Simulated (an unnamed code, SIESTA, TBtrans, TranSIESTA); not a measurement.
# Green-function transport: Os chain with an N atom bridging one bond, part 2 of 4

A study of how the conductance of Os chain with an N atom bridging one bond changes with the level of theory. The current runs along the third cell vector; the first and last atoms are layers of the leads.

SIESTA 5.4.2, TranSIESTA 5.4.2, TBtrans 5.4.2 and the unnamed code; PBE, numerical atomic orbitals (DZP), PseudoDojo norm-conserving files converted to PSML; other levels are named step by step (the session's first sound run).

So far. Step 2 (Bulk run of the lead): SIESTA lists orbital radii in bohr. The longest on the lead's atoms, 6.45 bohr, is 3.41 Å, so two such orbitals overlap up to 6.82 Å; the nearest atoms of layers two apart are 11.40 Å apart. The projectors of the pseudopotentials let the Hamiltonian reach a little farther than the overlap. Step 3 (Self-consistent junction, 0 V, case PBE, DZP): The open region is not held to a fixed charge; it ends 0.0068 electron over neutrality, which is small.

## 4. T(E) at 0 V, case PBE, DZP

This step: PBE, numerical atomic orbitals (DZP), PseudoDojo norm-conserving files converted to PSML; open system by non-equilibrium Green functions (TBtrans 5.4.2).

With the Hamiltonian fixed, the transmission follows on an energy grid along the real axis; no further self-consistency is needed.

TBT.fdf

```
TS.Voltage 0 eV
%block TBT.k
  1 0 0 0.0
  0 1 0 0.0
  0 0 1 0.0
%endblock TBT.k
%block TBT.Contour.line
  from -2.0125 eV to 2.0125 eV
  delta 0.025 eV
  method mid-rule
%endblock TBT.Contour.line
TBT.T.Bulk true
TBT.DOS.Gf true
TBT.T.Eig 3
TBT.Elecs.Eta 0.0001 eV
TBT.DOS.A true
TBT.Current.Orb true
%include DEV.fdf
```

Command:

```
$ OMP_NUM_THREADS=1 mpirun -n 2 tbtrans TBT.fdf > dzp.tbt0.out
```

Numbers of over 12 decimals in the logs are rounded to 6 here.

Log:

```text
[set-up: chosen lines alone; mixer, timer, moment and ruler lines and repeats of a warning are left out throughout]
                           *  WELCOME TO TBtrans  *
reinit: Reading from file TBT.fdf
reinit: System Label: DEV
tbt: Number of transport k-points = 1
tbt: Electronic temperature (reference)             =  300.0000 K
tbt: No applied bias
tbt:           >> Electrodes <<
tbt: >> Left
tbt:   Chemical shift                               =    0.000000 eV
tbt:   Electronic temperature                       =  300.000000 K
tbt:   Electrode self-energy imaginary Eta          =  0.1000E-03 eV
tbt: >> Right
tbt:   Chemical shift                               =    0.000000 eV
tbt:   Electronic temperature                       =  300.000000 K
tbt:   Electrode self-energy imaginary Eta          =  0.1000E-03 eV
ts:              >> TBtrans contour <<
 Left principal cell is perfect!
 Right principal cell is perfect!
Region (5): [A]-device
  [ 5 -- 9 ]
  [ 1 -- 4 ]
  [ 5 -- 8 ]
  [ 10 -- 13 ]
  [ 6 -- 9 ]
Region (2): [TRI] device region
tbt: Estimated file size of DEV.TBT.nc: 4.680 MB
[...]
Currents (ensure entire Fermi function window):
Left -> Right, V [V] / I [A]:  0.00000     V /  0.00000     A
Left -> Right, V [V] / P [W]:  0.00000     V /  0.00000     W
```

This step gave:

| Quantity | Value |
| --- | --- |
| transmission at the Fermi level | 4.669 |
| open channels of the lead | 5.997 |
| conductance | 4.665 G₀ |
| thermopower | 2.085 μV/K |

One spin. Transmission against energy, zero at the Fermi level:

| energy (eV) | transmission |
| --- | --- |
| -2.000 | 1.93 |
| -1.800 | 2.17 |
| -1.600 | 2.46 |
| -1.400 | 2.83 |
| -1.200 | 3.92 |
| -1.000 | 4.72 |
| -0.800 | 5.04 |
| -0.650 | 5.09 |
| -0.600 | 5.08 |
| -0.400 | 5.01 |
| -0.200 | 4.88 |
| 0.000 | 4.67 |
| 0.200 | 4.31 |
| 0.400 | 3.05 |
| 0.600 | 2.77 |
| 0.800 | 2.75 |
| 1.000 | 2.67 |
| 1.200 | 2.50 |
| 1.400 | 2.10 |
| 1.600 | 1.86 |
| 1.800 | 1.64 |
| 2.000 | 1.44 |

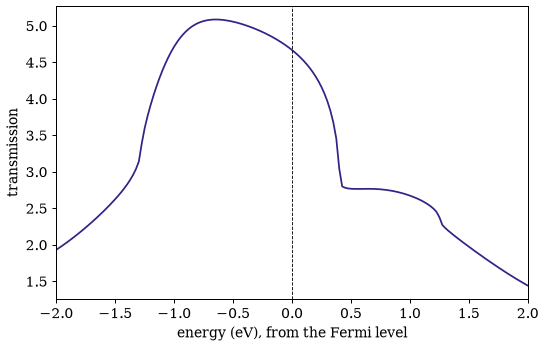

Transmission, plotted against energy.

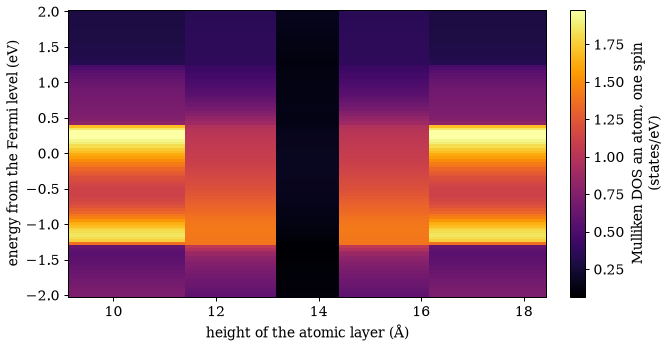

Mulliken DOS an atom, one spin over height of the atomic layer and energy from the Fermi level.

One spin. Open channels of the lead against energy, zero at the Fermi level:

| energy (eV) | open channels of the lead |
| --- | --- |
| -2.000 | 4.00 |
| -1.800 | 4.00 |
| -1.600 | 4.00 |
| -1.400 | 4.00 |
| -1.200 | 5.99 |
| -1.000 | 6.00 |
| -0.800 | 6.00 |
| -0.600 | 6.00 |
| -0.400 | 6.00 |
| -0.200 | 6.00 |
| 0.000 | 6.00 |
| 0.200 | 6.00 |
| 0.400 | 5.98 |
| 0.600 | 4.00 |
| 0.800 | 4.00 |
| 1.000 | 4.00 |
| 1.200 | 4.00 |
| 1.400 | 3.00 |
| 1.600 | 3.00 |
| 1.800 | 3.00 |
| 2.000 | 3.00 |

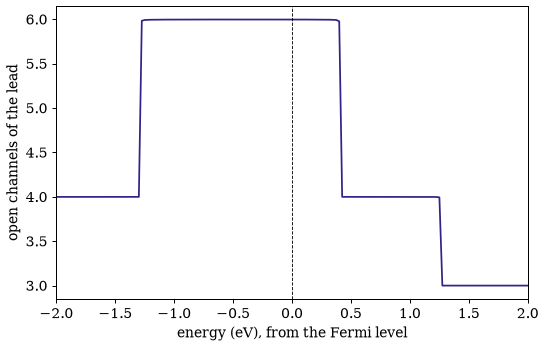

Open channels of the lead, plotted against energy.

One spin; device region. The density of states, device by energy, zero at the Fermi level; read off at these points:

| energy (eV) | density of states, device (states/eV) |
| --- | --- |
| -2.00 | 2.71 |
| -1.80 | 2.76 |
| -1.60 | 2.76 |
| -1.40 | 2.95 |
| -1.20 | 6.55 |
| -1.15 | 6.63 |
| -1.00 | 6.22 |
| -0.80 | 5.38 |
| -0.60 | 4.90 |
| -0.40 | 4.85 |
| -0.20 | 5.13 |
| 0.00 | 5.63 |
| 0.20 | 6.14 |
| 0.25 | 6.19 |
| 0.40 | 4.46 |
| 0.60 | 3.02 |
| 0.80 | 2.66 |
| 1.00 | 2.37 |
| 1.20 | 1.97 |
| 1.40 | 1.47 |
| 1.60 | 1.45 |
| 1.80 | 1.44 |
| 2.00 | 1.43 |

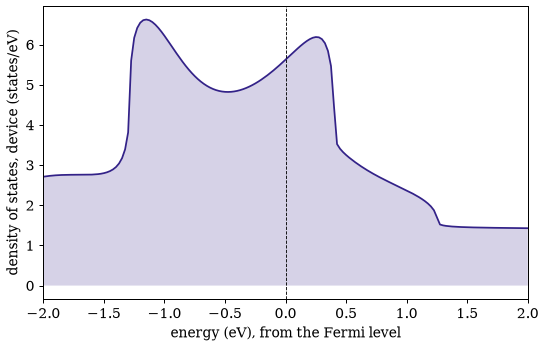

Density of states, device against energy.

Table of eigenchannel transmission by energy, zero at the Fermi level:

| energy (eV) | channel 1 | channel 2 | channel 3 |
| --- | --- | --- | --- |
| -2.0000 | 0.997 | 0.717 | 0.143 |
| -1.7500 | 0.996 | 0.768 | 0.244 |
| -1.5000 | 0.996 | 0.795 | 0.441 |
| -1.2500 | 1.000 | 0.855 | 0.807 |
| -1.0000 | 0.993 | 0.931 | 0.882 |
| -0.7500 | 0.999 | 0.970 | 0.951 |
| -0.5000 | 0.982 | 0.953 | 0.945 |
| -0.2500 | 0.989 | 0.948 | 0.932 |
| 0.0000 | 0.994 | 0.941 | 0.920 |
| 0.2500 | 0.998 | 0.931 | 0.887 |
| 0.5000 | 0.986 | 0.906 | 0.874 |
| 0.7500 | 0.943 | 0.920 | 0.873 |
| 1.0000 | 0.934 | 0.878 | 0.828 |
| 1.2500 | 0.920 | 0.789 | 0.668 |
| 1.5000 | 0.926 | 0.676 | 0.372 |
| 1.7500 | 0.929 | 0.546 | 0.216 |
| 2.0000 | 0.930 | 0.409 | 0.104 |

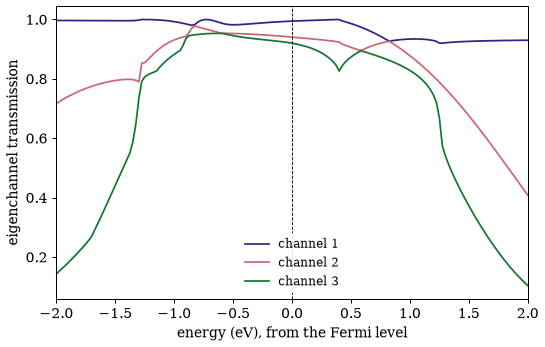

Eigenchannel transmission against energy.

The conductance is 4.66 G0. The largest eigenchannels at the Fermi level pass 0.99, 0.94 and 0.92; of T(E_F) = 4.67, 1.8 runs in channels that were not listed. By hand: With G0 = 2e²/h = 77.48 µS, G = 4.66 × 77.48 µS = 361 µS, a resistance of 2.77 kΩ. Mott's formula S = −(π²k²T/3e) d ln T/dE has the factor 7.33 µV/K × eV at 300 K; T(−0.05 eV) = 4.730 and T(+0.05 eV) = 4.599 give a slope of -0.280 per eV and S ≈ 2.05 µV/K, against 2.08 from the full integral.

## 5. The same cell by plane waves

This step: PBE, plane waves with PAW; transmission by layers (unnamed code).

Plane waves have no basis tied to the atoms, so this run checks the orbital bases from outside. It uses PAW potentials and a periodic cell whose end atoms stand for the leads. Level: PBE, plane waves with PAW; transmission by layers.

input.yaml

```yaml
crystal:
  lattice:
    - [9.0, 0.0, 0.0]
    - [0.0, 9.0, 0.0]
    - [0.0, 0.0, 27.56]
  atoms:
    - { symbol: Os, position: [0.5, 0.5, 0.0413642961] }
    - { symbol: Os, position: [0.5, 0.5, 0.1240928882] }
    - { symbol: Os, position: [0.5, 0.5, 0.2068214804] }
    - { symbol: Os, position: [0.5, 0.5, 0.2895500726] }
    - { symbol: Os, position: [0.5, 0.5, 0.3722786647] }
    - { symbol: Os, position: [0.5, 0.5, 0.4550072569] }
    - { symbol: "N", position: [0.63314595, 0.5, 0.5] }
    - { symbol: Os, position: [0.5, 0.5, 0.5449927431] }
    - { symbol: Os, position: [0.5, 0.5, 0.6277213353] }
    - { symbol: Os, position: [0.5, 0.5, 0.7104499274] }
    - { symbol: Os, position: [0.5, 0.5, 0.7931785196] }
    - { symbol: Os, position: [0.5, 0.5, 0.8759071118] }
    - { symbol: Os, position: [0.5, 0.5, 0.9586357039] }
kpoints:
  mp_grid: { grid: [1, 1, 3] }
hamiltonian:
  xc: pbe
scf:
  occupations: { method: fermi_dirac, width: 0.05 }
output:
  transmission:
    leads: [[0, 1]]
    e_range: [-2.0, 2.0]
    de: 0.05
    kmesh: [1, 1]
    reduced_basis: true
  write_potential: true
  write_density: true
  volumetric_format: npy
```

Command:

```
$ dft run input.yaml --threads 2 --pin off --max-ram 4096MiB --backend cpu --events-out ev --progress --plain --runs-dir out
```

Log:

```text
Engine: dft, aarch64-unknown-linux-gnu
Pseudopotentials: kind: paw
Pseudopotential: Os, paw, valence charge 16, recommended cutoff 420 eV (normal), Os.paw
Pseudopotential: N, paw, valence charge 5, recommended cutoff 420 eV (normal), N.paw
Functional definition: PBE
  parameter kappa = 0.804
  parameter beta = 0.066725
  exchange = pbe_x(kappa = kappa, mu = beta*pi^2/3)
  correlation = pbe_c(beta = beta)
Crystal: 13 atoms, lattice volume = 2232.360 Å³
Basis set: ecut = 420 eV, 43569 PW (Γ)
Bands: 119, of which v1, the nominal top of the filled ones, is band 99 counted from 1 (98 counted from 0)
Symmetry: 4 space group operations
Space group: Pmm2 (ITA 25), of the structure as read, at distance tolerance 1.3e-4 Å
k-points: 2 of 3
Non-local potential: Os, projectors of the file, l = 0: 3, l = 1: 2, l = 2: 2, l = 3: 1
Non-local potential: N, projectors of the file, l = 0: 2, l = 1: 2, l = 2: 1
PAW form: soft (Blöchl's): semilocal exchange-correlation on the pseudo side does not see the compensation charge
PAW one-centre angular grid: Os, 590 points (default); XC on 64 Gauss nodes
PAW one-centre angular grid: N, 110 points (default); XC on 64 Gauss nodes
Initial density: superposition of atomic densities (neutral atoms: chi_scale 0, normalization atom), corrected by the library's trained network
Initial wavefunctions: pseudopotential atomic-orbital guess
Functional: x = pbe(κ = 0.804, μ = 0.219515), c = pbe(β = 0.066725)
SCF iter   1: F=—  HF=-136939.271777 eV  |F-HF|=—  |Δ(HF+E_count)|=         —  Δρ=1.03e-2  dr2=6.09e0  ethr=1.77e-3  ⟨swp⟩=8.5  Hψ=911  notcnv=0
preconditioner: auto → LDOS  [insulator: Δε(μ)=0.177 eV  Ē_g=3.243 eV  σ=0.050 eV  W_gap=0.70  n_scr=242 (ndim 8)  ℏωp=7.8 eV  f_vac=0.749  D(μ)=22.65/eV (n_scr^D=90)  ε∞_Penn≈6.8  β→1.0]
SCF iter   2: F=—  HF=-136939.113986 eV  |F-HF|=—  |Δ(HF+E_count)|=   1.58e-1  Δρ=6.01e-3  dr2=1.73e0  ethr=1.77e-3  ⟨swp⟩=3.0  Hψ=399  notcnv=0  defer=2
SCF iter   3: F=—  HF=-136939.028898 eV  |F-HF|=—  |Δ(HF+E_count)|=   8.51e-2  Δρ=1.34e-3  dr2=7.70e-2  ethr=8.79e-4  ⟨swp⟩=3.0  Hψ=371  notcnv=0  defer=2
SCF iter   4: F=—  HF=-136939.017478 eV  |F-HF|=—  |Δ(HF+E_count)|=   1.14e-2  Δρ=4.17e-4  dr2=9.81e-3  ethr=3.91e-5  ⟨swp⟩=2.0  Hψ=434  notcnv=0  defer=2
SCF iter   5: F=—  HF=-136939.017199 eV  |F-HF|=—  |Δ(HF+E_count)|=   2.79e-4  Δρ=1.42e-4  dr2=8.63e-4  ethr=4.98e-6  ⟨swp⟩=2.0  Hψ=334  notcnv=0  defer=2
SCF iter   6: F=—  HF=-136939.017400 eV  |F-HF|=—  |Δ(HF+E_count)|=   2.02e-4  Δρ=5.65e-5  dr2=1.38e-4  ethr=4.38e-7  ⟨swp⟩=2.0  Hψ=332  notcnv=0  defer=2
SCF iter   7: F=—  HF=-136939.017413 eV  |F-HF|=—  |Δ(HF+E_count)|=   1.23e-5  Δρ=1.48e-5  dr2=6.91e-6  ethr=6.98e-8  ⟨swp⟩=2.0  Hψ=317  notcnv=0  defer=2
SCF iter   8: F=—  HF=-136939.018570 eV  |F-HF|=—  |Δ(HF+E_count)|=   1.16e-3  Δρ=4.95e-6  dr2=1.10e-6  ethr=3.51e-9  ⟨swp⟩=2.0  Hψ=351  notcnv=0  defer=2
SCF iter   9: F=—  HF=-136939.018570 eV  |F-HF|=—  |Δ(HF+E_count)|=   4.36e-7  Δρ=2.03e-6  dr2=2.65e-7  ethr=5.56e-10  ⟨swp⟩=2.0  Hψ=337  notcnv=0  defer=2
SCF iter  10: F=-136939.018570 eV  HF=-136939.018570 eV  |F-HF|=1.72e-9  |Δ(HF+E_count)|=   1.75e-9  Δρ=6.10e-7  dr2=8.42e-9  ethr=5.08e-11  ⟨swp⟩=12.0  Hψ=548  notcnv=0
SCF 1 converged in 10 iterations: F = -136939.018570 eV  dr2 = 8.42e-9
  greatest PAW one-centre occupation: 1.000 electrons in one spin orbital (limit 2), on the Os atom at site 7 (counted from 0), in its partial waves of l = 0
transmission: 35 of 210 steps passed
transmission: 70 of 210 steps passed
[...]
transmission: 210 of 210 steps passed
WARN: The output density's exchange-correlation potential varies sharply where the density is thin. Do not read a vacuum level from v_tot or v_xc, or from such a field of the output density. On a cell that repeats whose density bears no net charge and no dipole along the vacuum's axis use v_es (v_loc + v_h of the components); under efield.dipole_correction with no amplitude use v_es + v_field, which holds any externa [...]
SCF converged after 10 iterations
Free energy (F): -136939.018570 eV
Harris-Foulkes:  -136939.018570 eV  (|F-HF|=1.72e-9)
Internal energy: -136938.793713 eV  (E = F + TS)
E sigma→0 (E₀):  -136938.906142 eV
Entropy (-TS):   -0.224857 eV (-17.297 meV/atom)
Fermi energy:    -3.019335 eV
--- Per-component energies (eV) ---
  E_band       = -6148.779793
  E_kinetic    = 6856.756456
  E_local      = -56501.923022  (includes V_loc(G=0)·N_el)
  E_nonlocal   = 47.188114
  E_hartree    = 24698.870723
  E_xc         = -3205.427211
  E_vxc        = -3407.351464  (∫ρ·V_xc dr)
  E_paw        = -108274.467057  (= ΣΔE_a)
  E_vpaw       = -2541.185649  (= ΣTr[D̂ρ^β])
  E_aug_tail   = -0.000669  (compensation charges beyond the density's cutoff)
  E_ewald      = -559.791048
  E_smearing   = -0.224857  (= −TS)
  E_closure    = -0.000000  (closes the sum)
  Σ components = -136939.018570   (vs F -136939.018570, Δ=0.00e0)
--- Band table (eV) ---
  k-point 0: bands = [... 95 lower, -3.2477, -3.1935, -3.1071, -3.1032, -3.0959, -2.9041, -2.8646, -2.7724, ... 16 higher]
  k-point 1: bands = [... 95 lower, -3.2355, -3.0976, -3.0704, -2.9453, -2.9435, -2.8059, -2.7756, -2.7682, ... 16 higher]
--- Transmission ---
  basis      : 717 plane waves across, 35 finite elements along
  points     : 1, standing for a mesh of 1 x 1
  energies   : 81 from -2.000000 to 2.000000 eV about the Fermi level, 0.050000 eV apart; the leads are filled to 0.000000 eV, and channels, transmission and decay are at 0.000000 eV
  crystal 0  : Os1, at the sites [0, 1], period 2.2800 Å, over 27.36 Å; its Hamiltonian steps by up to 3.0 meV
    offset         : up to 0.0000 Å between an atom of the period and one for which it stands
    channels       : 6.000000e0 a spin
    conductance    : none, the energies end too early or step too widely for 300 K: set another output.transmission.e_range or a lower de, or, where they end at an eighth of basis.ecutwfc, a higher one
  junction   : crystal 0 to crystal 0, 0.70 to 25.98 Å
    transmission   : 4.792011e0 a spin
    error estimate : 5.453543e-4 a spin from the reduction of the transverse basis, at the most 1.484022e-3 at 0.350000 eV
    conductance    : none, the energies end too early or step too widely for 300 K: set another output.transmission.e_range or a lower de, or, where they end at an eighth of basis.ecutwfc, a higher one
```

The job ended after 4.6 min (2 threads; peak memory 2.5 GiB; 6.7 min of CPU time).

This step gave:

| Item | Value |
| --- | --- |
| free energy | -136939.0186 eV |
| transmission at the Fermi level | 4.792 |

One spin. Transmission against energy, zero at the Fermi level:

| energy (eV) | transmission |
| --- | --- |
| -2.0000 | 1.91 |
| -1.7500 | 2.33 |
| -1.5000 | 2.87 |
| -1.2500 | 4.17 |
| -1.0000 | 4.81 |
| -0.7500 | 5.00 |
| -0.5000 | 4.94 |
| -0.2500 | 4.89 |
| 0.0000 | 4.79 |
| 0.2500 | 4.07 |
| 0.5000 | 2.79 |
| 0.7500 | 2.78 |
| 1.0000 | 2.67 |
| 1.2500 | 2.45 |
| 1.5000 | 1.94 |
| 1.7500 | 1.60 |
| 2.0000 | 1.32 |

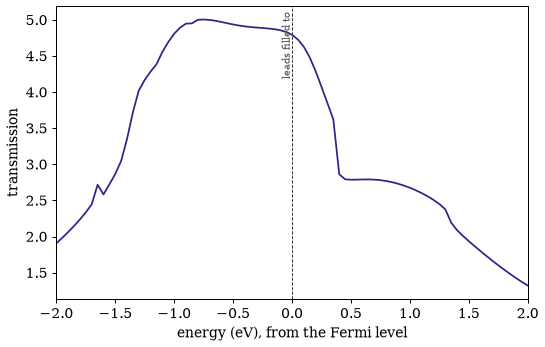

Transmission, plotted against energy.

One spin. The open channels of the lead by energy, zero at the Fermi level:

| energy (eV) | open channels of the lead |
| --- | --- |
| -2.000 | 4 |
| -1.500 | 4 |
| -1.000 | 6 |
| -0.500 | 6 |
| 0.000 | 6 |
| 0.500 | 4 |
| 1.000 | 4 |
| 1.500 | 3 |
| 2.000 | 3 |

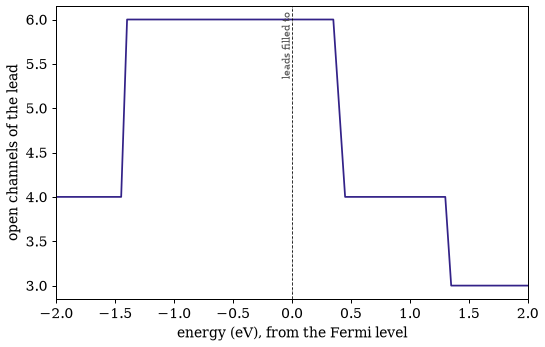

Open channels of the lead against energy.

The transmission at the Fermi level is 4.79.

At the Fermi level the transmission is 4.79.

## 6. The junction at zero bias, case basis TZP, energy shift 0.002 Ry

This step: PBE, numerical atomic orbitals (TZP), PseudoDojo norm-conserving files converted to PSML; open system by non-equilibrium Green functions (TranSIESTA 5.4.2).

Changed here: basis TZP, energy shift 0.002 Ry. A smaller basis is cheaper as a rule and a larger one more complete; the conductance shows what that is worth. The electrode was run again at this level first.

DEV.fdf

```
SystemLabel DEV
NumberOfAtoms 13
NumberOfSpecies 2
%block ChemicalSpeciesLabel
  1 76 Os
  2 7 N
%endblock ChemicalSpeciesLabel
LatticeConstant 1.0 Ang
%block LatticeVectors
  9.000000 0.000000 0.000000
  0.000000 9.000000 0.000000
  0.000000 0.000000 27.560000
%endblock LatticeVectors
AtomicCoordinatesFormat Ang
%block AtomicCoordinatesAndAtomicSpecies
  4.500000 4.500000 1.140000 1
  4.500000 4.500000 3.420000 1
  4.500000 4.500000 5.700000 1
  4.500000 4.500000 7.980000 1
  4.500000 4.500000 10.260000 1
  4.500000 4.500000 12.540000 1
  5.698314 4.500000 13.780000 2
  4.500000 4.500000 15.020000 1
  4.500000 4.500000 17.300000 1
  4.500000 4.500000 19.580000 1
  4.500000 4.500000 21.860000 1
  4.500000 4.500000 24.140000 1
  4.500000 4.500000 26.420000 1
%endblock AtomicCoordinatesAndAtomicSpecies
XC.Functional GGA
XC.Authors PBE
PAO.BasisSize TZP
PAO.EnergyShift 0.002 Ry
PAO.SplitNorm 0.15
Mesh.Cutoff 300 Ry
ElectronicTemperature 300 K
Spin non-polarized
MaxSCFIterations 200
SCF.MustConverge true
SCF.DM.Tolerance 0.002
SCF.H.Tolerance 0.03 eV
TS.SCF.DM.Tolerance 0.0001
TS.SCF.H.Tolerance 2.205e-04 Ry
SCF.Mixer.Method Pulay
SCF.Mixer.Weight 0.1
SCF.Mixer.History 10
WriteMullikenPop 1
%block kgrid.MonkhorstPack
  1 0 0 0.0
  0 1 0 0.0
  0 0 6 0.0
%endblock kgrid.MonkhorstPack
%block TS.Elecs
  Left
  Right
%endblock TS.Elecs
%block TS.Elec.Left
  HS ELEC.TSHS
  DM-init bulk
  chemical-potential Left
  semi-inf-direction -A3
  electrode-position 1
  bulk true
  Eta 0.0001 eV
  Out-of-core true
  tbt.Out-of-core false
%endblock TS.Elec.Left
%block TS.Elec.Right
  HS ELEC.TSHS
  DM-init bulk
  chemical-potential Right
  semi-inf-direction +A3
  electrode-position end -1
  bulk true
  Eta 0.0001 eV
  Out-of-core true
  tbt.Out-of-core false
%endblock TS.Elec.Right
%block TS.ChemPots
  Left
  Right
%endblock TS.ChemPots
%block TS.ChemPot.Left
  mu V/2
  contour.eq
    begin
      C-Left
      T-Left
    end
%endblock TS.ChemPot.Left
%block TS.Contour.C-Left
  part circle
  from -110.0 eV + V/2 to -10 kT + V/2
  points 40
  method g-legendre
%endblock TS.Contour.C-Left
%block TS.Contour.T-Left
  part tail
  from prev to inf
  points 10
  method g-fermi
%endblock TS.Contour.T-Left
%block TS.ChemPot.Right
  mu -V/2
  contour.eq
    begin
      C-Right
      T-Right
    end
%endblock TS.ChemPot.Right
%block TS.Contour.C-Right
  part circle
  from -110.0 eV - V/2 to -10 kT - V/2
  points 40
  method g-legendre
%endblock TS.Contour.C-Right
%block TS.Contour.T-Right
  part tail
  from prev to inf
  points 10
  method g-fermi
%endblock TS.Contour.T-Right
TS.Elecs.Neglect.Principal true
TS.Contours.Eq.Pole 2.5 eV
%block TS.Contours.nEq
  neq
%endblock TS.Contours.nEq
%block TS.Contour.nEq.neq
  part line
  from -|V|/2 - 5 kT to |V|/2 + 5 kT
  delta 0.02 eV
  method mid-rule
%endblock TS.Contour.nEq.neq
SaveElectrostaticPotential true
DM.UseSaveDM true
SolutionMethod transiesta
TS.Voltage 0 eV
TS.SCF.dQ.Converge false
TS.Contours.nEq.Eta 0.005 eV
```

Command:

```
$ OMP_NUM_THREADS=1 mpirun -n 2 siesta DEV.fdf > long.scf0.out
```

Log:

```text
[...]
initatomlists: Number of atoms, orbitals, and projectors:     13   317   392
siesta: k-grid: Number of k-points = 4
ts: Voltage                                         =    0.0000 Volts
Attempting to read DM, EDM from TSDE file... Failed...
Attempting to read DM from file... Failed...
InitMesh: MESH = 96 x 96 x 288 = 2654208
[...]
iscf     Eharris(eV)        E_KS(eV)     FreeEng(eV)     dDmax    Ef(eV) dHmax(eV)
[...]
ts-scf:   11   -40584.298867   -40584.412206   -40584.412206  0.000965 -5.189352  0.005332
[...]
ts-q:    67.798    62.777     1.214    62.777     1.214  0.364E-02
ts-scf:   14   -40584.417411   -40584.422998   -40584.422998  0.000090 -5.189352  0.000878
[...]
SCF Convergence by DM+H criterion
max |DM_out - DM_in|         :     0.0000904996
max |H_out - H_in|      (eV) :     0.0008780993
     Q(TS) - Q(dev)          :     0.0036397756
SCF cycle converged after 14 iterations
Total charge                  [Q]  :    197.00364
Excess charge                [dQ]  :  3.63978E-03
siesta:         Total =  -33256.303050
siesta:         Fermi =      -5.189352
dhscf: Vacuum level (max, mean) =    0.186339    0.033388 eV
Job completed
```

The open region is not held to a fixed charge; it ends 0.0036 electron over neutrality, which is small. The largest force on an atom between the electrode layers and over 3 Å from them is 7.2 eV/Å, so this geometry lies far from its minimum at this level.

(Part 2 of 4 ends here.)

[Logs are printed without paths, hosts, clocks, repeated set-up lines and the standing remarks that a program may print on its own settings, such as how far it seeks lower states.]

[Hosts, paths, dates, database ids (printed as entryN), source tags and the programs' standing remarks are cut or masked in the printed files.]

[The hand estimate by Mott's formula is printed only where it lies within 25 % of the full integral.]
